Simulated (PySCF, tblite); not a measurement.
# C5H4AlF3O3: geometry, infrared bands and NMR shifts

What infrared bands and NMR shifts should C5H4AlF3O3 (`O=C(C1=C[O][AlH2-][O+]=C1)C(F)(F)F`) show?

Programs: tblite 0.8.0 and PySCF 2.14.0, with density-fitted response routines of our own. Each step states its level of theory. These are calculated values for one molecule in the gas phase, unless marked as measured. Atoms are numbered from 0 throughout.

## Step 1: The starting structure

16 atoms, charge 0, multiplicity 1; geometry from: force field or distance geometry start.

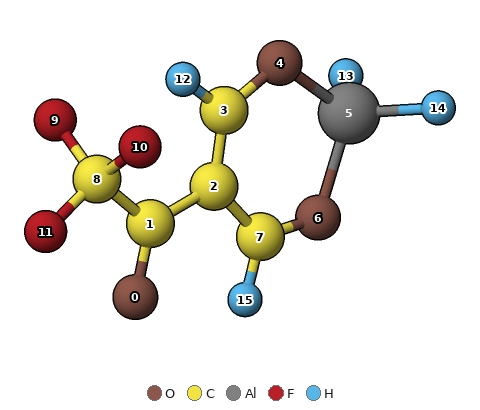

The starting geometry (oxygen brown, carbon yellow, aluminium grey, fluorine red, hydrogen blue), atoms numbered; sticks join atoms by distance.

## Step 2: Relaxing the molecule with GFN2-xTB

The job: settings as JSON, then the geometry in Å.

```
{"job": {"kind": "relax", "xc": "GFN2-xTB", "basis": "xTB"}, "charge": 0, "multiplicity": 1}
O      1.922600    -1.765300    -0.356900
C      1.504000    -0.646200     0.098200
C      0.090500    -0.287300     0.097100
C     -0.221600     0.893000     0.586800
O     -1.483000     1.437800     0.696700
Al    -2.878500     0.402700     0.028200
O     -2.065600    -1.143300    -0.585400
C     -0.821100    -1.247900    -0.466900
C      2.563100     0.237800     0.659000
F      2.397800     0.536100     1.994300
F      2.624500     1.432000    -0.074600
F      3.777500    -0.372600     0.468200
H      0.590800     1.516000     1.001100
H     -3.979000     0.097300     1.156400
H     -3.617700     1.119500    -1.202300
H     -0.412000    -2.200600    -0.843800
```

Started as:

```bash
OMP_NUM_THREADS=1 python probes_run.py task.json out
```

This one command runs all jobs of the session in turn.

What it wrote:

```text
step      E/eV     max force
  0   -1094.53151    6.792
  1   -1095.22351    6.075
  2   -1095.49655    2.332
  3   -1095.63152    1.057
  4   -1095.74379    1.183
  5   -1095.81793    0.907
  6   -1095.86614    0.585
  7   -1095.91383    0.391
  8   -1095.93314    0.298
  9   -1095.94337    0.219
 10   -1095.94946    0.169
 11   -1095.95475    0.165
 12   -1095.95748    0.102
 13   -1095.95877    0.102
 14   -1095.95950    0.087
 15   -1095.95994    0.048
 16   -1095.96021    0.042
 17   -1095.96046    0.041
 18   -1095.96072    0.039
 19   -1095.96096    0.037
 20   -1095.96115    0.043
 21   -1095.96133    0.032
 22   -1095.96147    0.030
 23   -1095.96157    0.025
 24   -1095.96163    0.018
 25   -1095.96168    0.020
 26   -1095.96173    0.021
 27   -1095.96177    0.016
 28   -1095.96179    0.018
 29   -1095.96182    0.019
 30   -1095.96186    0.020
 31   -1095.96191    0.020
 32   -1095.96196    0.016
 33   -1095.96199    0.014
 34   -1095.96201    0.012
 35   -1095.96202    0.010
```

Step by step: (not every step is listed)

```csv
step,energy from step 0 (eV),largest force (eV/Å)
0,0.0000,6.7918
1,-0.6920,6.0752
2,-0.9650,2.3317
3,-1.1000,1.0568
4,-1.2123,1.1830
5,-1.2864,0.9066
6,-1.3346,0.5848
7,-1.3823,0.3912
8,-1.4016,0.2978
10,-1.4180,0.1689
12,-1.4260,0.1017
14,-1.4280,0.0871
16,-1.4287,0.0422
18,-1.4292,0.0392
20,-1.4296,0.0428
22,-1.4300,0.0303
24,-1.4301,0.0176
26,-1.4302,0.0214
28,-1.4303,0.0179
30,-1.4303,0.0195
31,-1.4304,0.0205
32,-1.4305,0.0158
33,-1.4305,0.0136
34,-1.4305,0.0116
35,-1.4305,0.0100
```

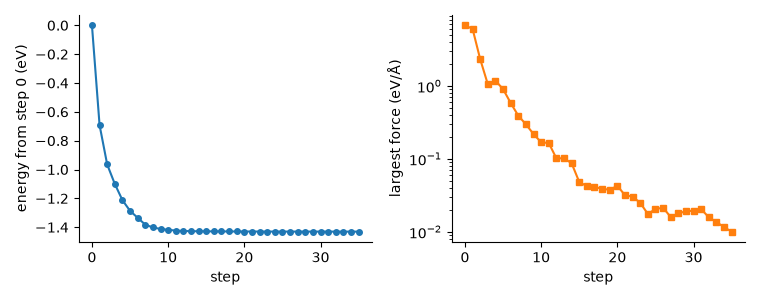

Energy and force, step by step.

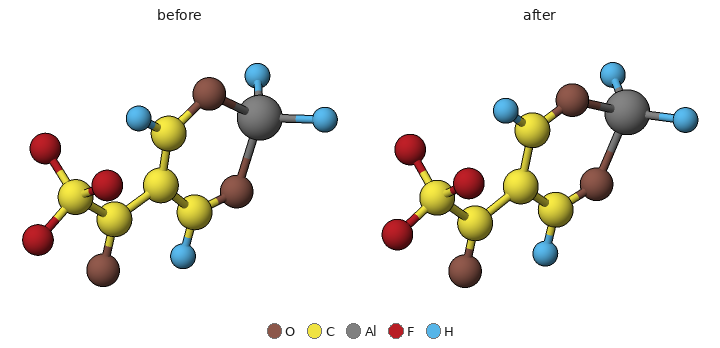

The geometry before (left) and after (right).

Distances of close pairs at the start and the end, largest changes first:

```csv
bond,before (Å),after (Å),change (Å)
C3–O4,1.378,1.253,-0.125
C2–C3,1.315,1.408,+0.092
O0–C1,1.279,1.204,-0.075
Al5–H13,1.605,1.533,-0.072
Al5–H14,1.604,1.533,-0.071
C1–C8,1.489,1.558,+0.069
C8–F10,1.403,1.344,-0.059
C8–F11,1.373,1.325,-0.047
```

The end geometry stands in the next job.

## Step 3: Harmonic vibrations with GFN2-xTB

The job: settings as JSON, then the geometry in Å.

```
{"job": {"kind": "ir", "xc": "GFN2-xTB", "basis": "xTB"}, "charge": 0, "multiplicity": 1}
O      1.918210    -1.831725    -0.377868
C      1.543785    -0.772098     0.052912
C      0.156614    -0.325144     0.084608
C     -0.286396     0.909263     0.596485
O     -1.489883     1.258618     0.595943
Al    -3.033767     0.459069     0.018982
O     -2.031600    -0.997699    -0.498242
C     -0.804867    -1.218938    -0.445375
C      2.600479     0.221235     0.623526
F      2.366290     0.506941     1.916002
F      2.586898     1.391735    -0.036989
F      3.827609    -0.271374     0.539131
H      0.431608     1.618546     1.025281
H     -3.860675     0.060361     1.246721
H     -3.506431     1.175213    -1.251861
H     -0.425473    -2.175057    -0.833184
```

What it wrote:

```text
mode    cm-1     km/mol
  1      31.4      0.62
  2      61.0      0.57
  3      82.8      3.86
  4     119.1      1.83
  5     154.5      3.83
  6     182.6      8.55
  7     221.2     11.35
  8     241.9      1.11
  9     247.0      0.37
 10     313.2      6.55
 11     324.1      1.75
 12     362.6      8.80
 13     366.5      0.06
 14     390.7      1.14
 15     458.1      1.27
 16     469.3    138.40
 17     474.6    193.39
 18     477.1     54.46
 19     480.5      7.41
 20     489.2     20.90
 21     571.0     17.62
 22     670.9     45.48
 23     701.7     12.30
 24     770.7    588.20
 25     854.0     87.37
 26     875.1      3.32
 27     934.7      0.26
 28     976.7     30.26
 29    1050.0    290.56
 30    1103.1    141.04
 31    1153.1    280.60
 32    1257.0    100.11
 33    1316.6     20.79
 34    1364.6    129.72
 35    1399.5     47.83
 36    1434.8    399.72
 37    1615.9   1000.74
 38    1746.9    351.30
 39    1841.3     70.73
 40    1854.2    440.33
 41    2879.8      2.02
 42    2905.7      4.26
```

Which atoms move in the most intense modes:

```
cm⁻¹  km/mol                               atoms
 475   193.4         H13 27 %, H14 25 %, O4 19 %
 771   588.2        H14 45 %, H13 44 %, Al5 10 %
1050   290.6          C8 72 %, F9 13 %, F10 13 %
1153   280.6                   C8 63 %, F11 18 %
1435   399.7  C3 34 %, C7 27 %, O6 15 %, O4 10 %
1616  1000.7  C7 36 %, C3 27 %, O6 16 %, O4 10 %
1747   351.3                    C1 59 %, O0 37 %
1854   440.3                  H13 54 %, H14 40 %
```

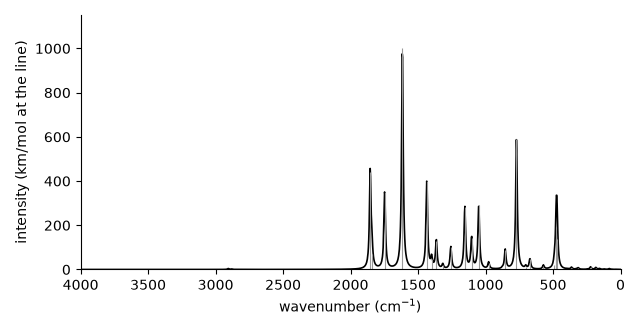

The infrared spectrum from these modes, unscaled. Lines are broadened to a width of 14 cm⁻¹ (Lorentzian).

## Step 4: Shielding tensors: PBE0/pcSseg-1

Settings changed since step 3:

```diff
@@ -1,2 +1,2 @@
-{"job": {"kind": "ir", "xc": "GFN2-xTB", "basis": "xTB"}, "charge": 0, "multiplicity": 1}
+{"job": {"kind": "nmr", "xc": "PBE0", "basis": "pcSseg-1"}, "charge": 0, "multiplicity": 1}
 O      1.918210    -1.831725    -0.377868
```

Level: GIAO PBE0/pcSseg-1 NMR shielding, non-relativistic, gas phase.

What it wrote:

```text
coarse grid: 16056 points
cycle   1  E = -959.1956678847  dE =  2.415e+00  |g| = 1.466e+00  |ddm| = 3.952e+00
cycle   2  E = -957.8682969387  dE =  1.327e+00  |g| = 3.079e+00  |ddm| = 4.032e+00
cycle   3  E = -959.5629328581  dE = -1.695e+00  |g| = 3.310e-01  |ddm| = 3.278e+00
cycle   4  E = -959.5800277913  dE = -1.709e-02  |g| = 1.702e-01  |ddm| = 4.109e-01
cycle   5  E = -959.5848982248  dE = -4.870e-03  |g| = 3.943e-02  |ddm| = 1.600e-01
cycle   6  E = -959.5851900252  dE = -2.918e-04  |g| = 1.705e-02  |ddm| = 5.089e-02
cycle   7  E = -959.5852432122  dE = -5.319e-05  |g| = 3.367e-03  |ddm| = 1.461e-02
cycle   8  E = -959.5852449699  dE = -1.758e-06  |g| = 1.058e-03  |ddm| = 3.205e-03
final grid: 157856 points
cycle   9  E = -959.7039293195  dE = -2.109e-05  |g| = 1.573e-02  |ddm| = 3.230e-02
cycle  10  E = -959.7037842549  dE =  1.451e-04  |g| = 3.207e-02  |ddm| = 3.753e-02
cycle  11  E = -959.7039729939  dE = -1.887e-04  |g| = 1.695e-03  |ddm| = 2.747e-02
cycle  12  E = -959.7039734694  dE = -4.755e-07  |g| = 5.115e-04  |ddm| = 1.624e-03
cycle  13  E = -959.7039735073  dE = -3.797e-08  |g| = 2.204e-04  |ddm| = 6.310e-04
cycle  14  E = -959.7039735167  dE = -9.322e-09  |g| = 6.171e-05  |ddm| = 2.517e-04
cycle  15  E = -959.7039735173  dE = -6.082e-10  |g| = 1.018e-05  |ddm| = 4.373e-05
converged SCF energy = -959.7039735173

GIAO shielding tensors (ppm)
atom      isotropic    diamagn.    paramagn.     s11        s22        s33       span
  0 O     -233.935     397.925    -631.860   -758.733   -341.306    398.235   1156.968
  1 C        4.848     245.184    -240.336    -92.349     19.404     87.489    179.838
  2 C       67.597     270.278    -202.681    -19.366     65.983    156.174    175.540
  3 C      -10.072     246.087    -256.158   -100.931    -37.491    108.206    209.137
  4 O        0.924     397.834    -396.909   -277.916   -102.102    382.791    660.706
  5 Al     434.407     795.088    -360.682    357.270    388.304    557.646    200.376
  6 O      -16.663     397.010    -413.673   -303.039   -134.184    387.234    690.273
  7 C      -14.337     246.297    -260.634   -112.136    -43.189    112.314    224.450
  8 C       61.027     248.889    -187.862     46.471     55.640     80.970     34.498
  9 F      250.320     475.339    -225.019    162.026    251.628    337.305    175.279
 10 F      250.217     476.188    -225.972    162.302    251.307    337.041    174.739
 11 F      269.363     464.426    -195.063    193.032    277.833    337.225    144.193
 12 H       22.168      30.070      -7.902     18.458     20.504     27.542      9.084
 13 H       27.308      29.303      -1.995     24.783     24.962     32.179      7.396
 14 H       27.315      29.533      -2.218     24.821     24.947     32.175      7.354
 15 H       22.000      29.599      -7.600     18.541     21.763     25.695      7.154
```

Run time: 2.2 min. Hardware: 1 thread of AMD EPYC, shared host; peak memory 1 GiB.

The references, computed at this level on geometries of the same kind, shield at (ppm): ¹H TMS 31.72, ¹³C TMS 186.9, ¹⁹F CFCl3 170.9, ¹⁷O H2O 336.1, ²⁷Al AlH4- 490.0. Their shielding less the atom's gives the shift. The references are single molecules in the gas phase, so shifts against H2O, NH3 or PH3 are not on the usual liquid scales. Shifts against hydride references such as AlH4− lie on their own scale. Atoms listed in one row are averaged.

```
       atoms                                                   environment  σ (ppm)  δ (ppm)
      C3, C7                                  alkene carbon bearing oxygen    -12.2    199.1
          C1                                        ketone carbonyl carbon      4.8    182.1
          C8                                                    CF3 carbon     61.0    125.9
          C2                 β carbon of an enol-ether or enamine type C=C     67.6    119.3
    H12, H15                   hydrogen on an alkene carbon bearing oxygen    22.08     9.63
    H13, H14  hydrogen on an aluminium bonded to 2 O, in a 6-membered ring    27.31     4.41
          O0                                                 ketone oxygen   -233.9    570.0
      O4, O6                  oxygen bonded to C, Al, in a 6-membered ring     -7.9    343.9
         Al5            aluminium bonded to 2 O, 2 H, in a 6-membered ring    434.4     55.6
F9, F10, F11                                       fluorine of a CF3 group    256.6    -85.7
```

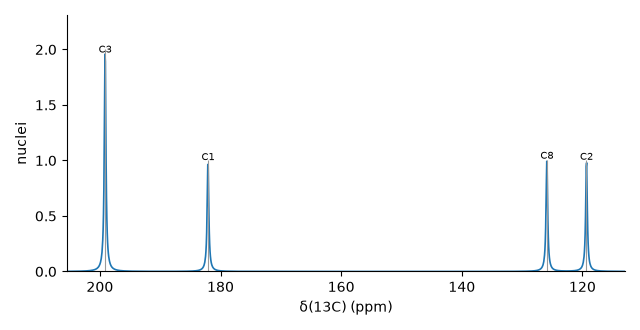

¹³C lines at the computed shifts, without couplings. Lines are broadened to a width of 0.32 ppm (Lorentzian).

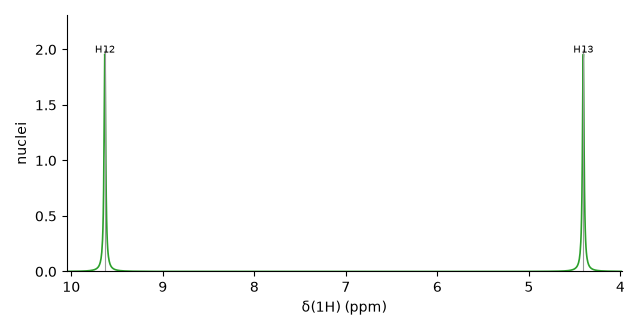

¹H lines at the computed shifts, without couplings. Lines are broadened to a width of 0.02 ppm (Lorentzian).

Charges from the same density, by scheme (e):

```csv
atoms,Mulliken,IAO,Hirshfeld,ESP fit
O0,-0.34,-0.39,-0.21,-0.38
C1,0.29,0.32,0.12,0.25
C2,-0.62,-0.24,-0.08,-0.39
"C3, C7",0.52,0.25,0.14,0.46
"O4, O6",-0.55,-0.44,-0.17,-0.45
Al5,0.94,0.87,0.45,0.90
C8,0.81,0.76,0.25,0.68
"F9, F10, F11",-0.26,-0.27,-0.08,-0.22
```

Mulliken charges:

O0 -0.34; C1 0.29; C2 -0.62; C3 0.53; O4 -0.56; Al5 0.94; O6 -0.54; C7 0.52; C8 0.81; F9 -0.27; F10 -0.27; F11 -0.24; H12 0.13; H13 -0.25; H14 -0.25; H15 0.13

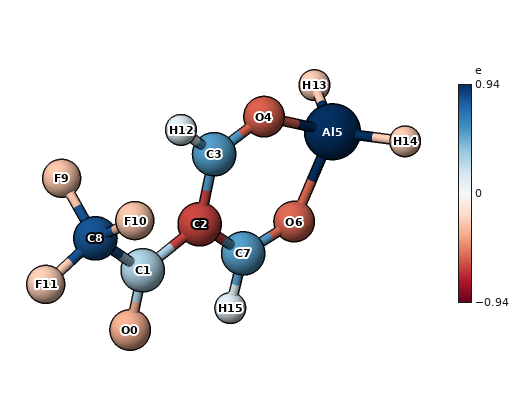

Mulliken charges, as colours on the atoms.

Mayer bond orders: O0–C1 1.99, C1–C2 0.95, C2–C3 1.28, C3–O4 1.38, O4–Al5 0.48, Al5–O6 0.47, O6–C7 1.44, C1–C8 0.94, C8–F9 0.96, C8–F10 0.97, C8–F11 1.03, C7–C2 1.30.

Ring of atoms C2, C3, O4, Al5, O6, C7: NICS(0) 3.4, NICS(1) -0.1, NICS(1)zz 4.0 ppm.

## Step 5: Summary of results

```
                                 quantity                           value
strongest single infrared mode (GFN2-xTB)          1616 cm⁻¹, 1001 km/mol
             zero-point energy (GFN2-xTB)                   50.4 kcal/mol
   ¹³C shifts against TMS (PBE0/pcSseg-1)  199.1, 182.1, 125.9, 119.3 ppm
    ¹H shifts against TMS (PBE0/pcSseg-1)                  9.63, 4.41 ppm
   ¹⁷O shifts against H2O (PBE0/pcSseg-1)                570.0, 343.9 ppm
²⁷Al shifts against AlH4- (PBE0/pcSseg-1)                        55.6 ppm
 ¹⁹F shifts against CFCl3 (PBE0/pcSseg-1)                       -85.7 ppm
```

Relaxing lowered the energy by 1.431 eV in 35 steps; the bonded pair that moved most is C3–O4, from 1.378 to 1.253 Å. All 42 modes are real, so the xTB geometry is a minimum. The strongest single mode, at 1616 cm⁻¹, is carried by C7, C3, O6, O4. GFN2-xTB is a fitted tight-binding method: band positions and strengths are rough. Its intensities can rank the bands wrongly. C3, C7 (mean) (alkene carbon bearing oxygen) lies farthest downfield among carbon, at 199.1 ppm; an sp2 carbon further deshielded by the attached heteroatom. At PBE0/pcSseg-1: The widest tensor belongs to O0: span 1157 ppm, with a paramagnetic part of -632 ppm.
